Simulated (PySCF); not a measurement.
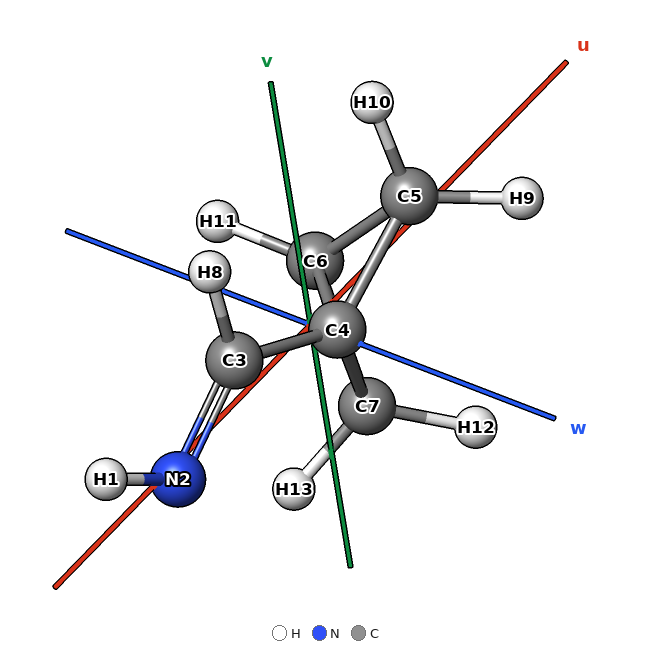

The lines u, v and w are the principal axes of the static dipole polarisability. The computed structure is the end point of a PBE0-D3(BJ)/def2-SVP optimisation. No frequency run is at hand to confirm it as a minimum. Method: B3LYP/def2-SVPD (PySCF 2.14.0).

### Along which axis is the molecule most polarisable, and along which least?

Most along u (close to the long direction N2···C5), least along w.

### Give the three principal values.

u 83.3, v 63.5, w 51.2 bohr³; mean 66.0, anisotropy 28.1 bohr³.

The TDDFT B3LYP/def2-SVPD run behind this (13 atoms in its input) took 79 s (wall time) on one thread (processor not recorded).
